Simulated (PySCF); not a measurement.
```yaml
atoms:
  - { symbol: F, position_ang: [-0.4728, -0.0427, -1.4492] }
  - { symbol: Al, position_ang: [-0.3071, 0.0986, 0.2060] }
  - { symbol: F, position_ang: [0.1771, -1.2526, 1.0686] }
  - { symbol: F, position_ang: [0.1057, 1.5984, 0.8302] }
  - { symbol: S, position_ang: [-2.6673, 0.0784, 0.9215] }
  - { symbol: H, position_ang: [-2.4056, -0.6157, 2.0551] }
  - { symbol: H, position_ang: [-2.5980, 1.2780, 1.5471] }
```

Geometry: PBE0-D3(BJ)/def2-SVPD.

Computed with PySCF, wB97M-D3(BJ)/def2-TZVPD, SCF density, gas phase.

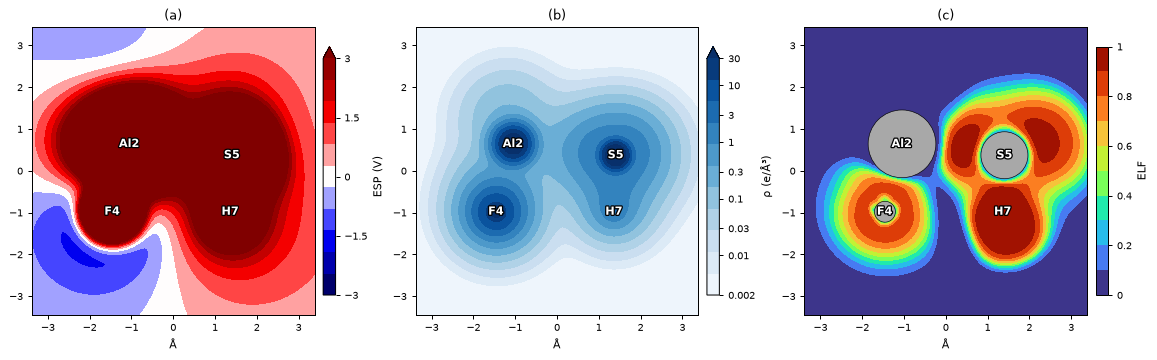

AlF3H2S. (a) electrostatic potential; (b) total electron density; (c) electron localisation function on the plane of atoms Al2, S5 and H7. Grey discs cover the atomic cores in the ELF map.

Q: Interpret the plot.

A:
- Atoms in the plane: Al, F, S and H.
- Al–F (1.68 Å): ρ is about 0.86 e/Å³ halfway; the ELF peaks at about 0.85 in the valence shell of F, 0.6 Å from its nucleus, and is about 0.35 at the midpoint.
- Al–S (2.47 Å): ρ is about 0.41 e/Å³ halfway; the ELF peaks at about 0.95 between the atoms; a polar covalent bond.
- S–H (1.35 Å): the density is about 1.5 e/Å³ at the midpoint; the ELF climbs to about 1 towards the hydrogen, as it does in any bond to H.
- The ELF also peaks beside F4 and S5, away from the bonds: lone-pair regions.
- Outside the dense part of the molecule the potential is most negative (−1.5 V) near F4.

The PySCF run behind this (7 atoms in its input) needed 49 s of wall time on one thread of Arm Neoverse V2, with a peak memory of 0.91 GiB. The host was shared, so the time is rough.
